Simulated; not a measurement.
Input

```
crystal:
  periodic: [false, false, false]
  atoms:
    - { symbol: Sn, position_ang: [-0.030251, -0.035645, 0.329535] }
    - { symbol: H, position_ang: [0.526928, -0.058521, 1.947148] }
    - { symbol: Cl, position_ang: [2.326134, 0.086815, 0.050166] }
    - { symbol: O, position_ang: [-1.021718, 1.515946, -0.317871] }
    - { symbol: H, position_ang: [-1.37401, 1.406576, -1.212068] }
    - { symbol: Cl, position_ang: [-0.934884, -1.913771, -0.70001] }
basis:
  gaussian: { orbitals: def2-SVP }
hamiltonian:
  xc: cam_b3lyp
  dispersion: d4
relax:
  f_tol: 0.03
  max_steps: 50
output:
  orbitals: {}
```

Command:

```sh
dft run input.yaml --threads 2 --pin off --max-ram 3072MiB --backend cpu --events-out ev --progress --plain --runs-dir out
```

The fields are those of the run's last geometry, not of the input's.

Core potentials replace the inner electrons of Sn.

Level of theory: RKS CAM-B3LYP-D4/def2-SVP.

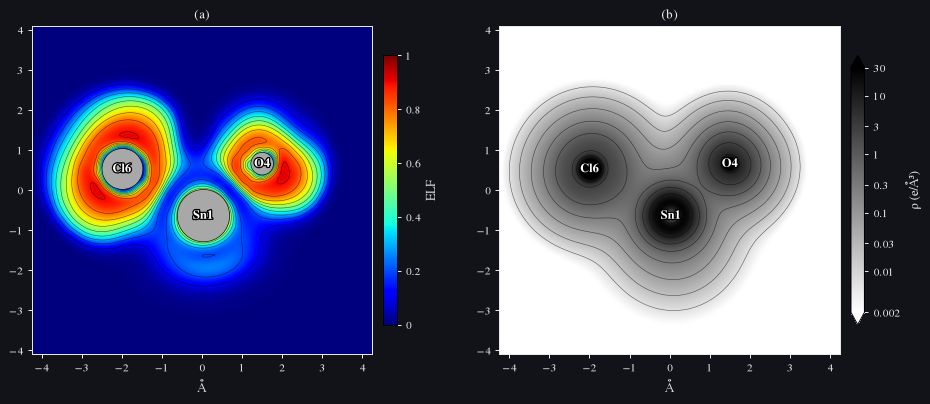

Cl₂H₂OSn. (a) ELF; (b) electron density on the plane of atoms O4, Sn1 and Cl6. Grey discs cover the atomic cores in the ELF map.

> What do the fields say about this system?

- The section cuts through Sn, O and Cl sites.
- Sn–O (1.96 Å): ρ at the midpoint is about 0.77 e/Å³; the ELF peaks at about 0.85 in the valence shell of O, 0.6 Å from its nucleus, and drops to about 0.15 between the two atoms.
- Sn–Cl (2.33 Å): ρ at the midpoint is about 0.56 e/Å³; the ELF peaks at about 0.80 in the valence shell of Cl, 0.8 Å from its nucleus, and drops to about 0.15 between the two atoms.
- The ELF also peaks beside Cl6 and O4, away from the bonds: lone-pair regions.

Cost: a run of the CAM-B3LYP-D4/def2-SVP relaxation behind this (6 atoms in its input) took 54 s on 2 threads of Intel Xeon Platinum 8259CL (Skylake/Cascade Lake), with a peak memory of 0.25 GiB. The host was shared with other jobs. The program was a development build.
